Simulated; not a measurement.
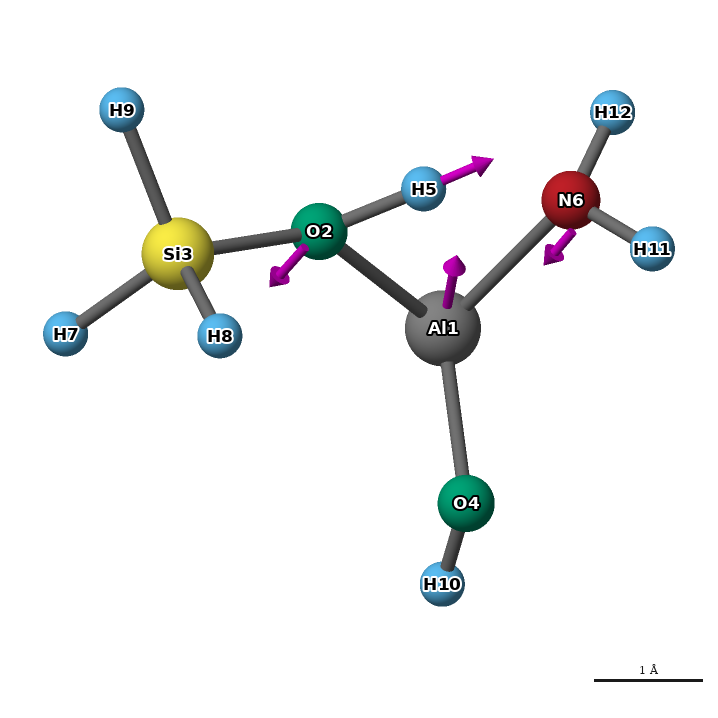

Arrows show the forces on the atoms, 1 Å of arrow for 1 eV/Å; forces under a tenth of the largest aren't drawn. Charge 0, doublet. Level of theory: PBE0-D4/def2-SVP.

Question: On which atom is the force largest, and how large is it?

Answer: On Al1: 0.71 eV/Å.

List the force components in the frame of the picture (x right, y up, z towards the viewer), in eV/Å.

```tsv
atom	Fx	Fy	Fz
Al1	0.09	0.47	0.52
O2	−0.33	−0.37	−0.34
Si3	0.03	0.01	−0.02
O4	0.00	−0.01	−0.02
H5	0.48	0.21	0.09
N6	−0.27	−0.32	−0.24
H7	0.01	0.00	0.00
H8	0.00	0.00	0.00
H9	0.00	0.00	0.00
H10	0.00	0.02	0.01
H11	−0.01	0.00	0.00
H12	0.00	0.00	−0.01
```

Timing: the PBE0-D4/def2-SVP run behind this (12 atoms in its input) took 96 s of wall time on 4 threads of AMD EPYC 7R13. The host was shared, so the time is rough. The program was a development build.
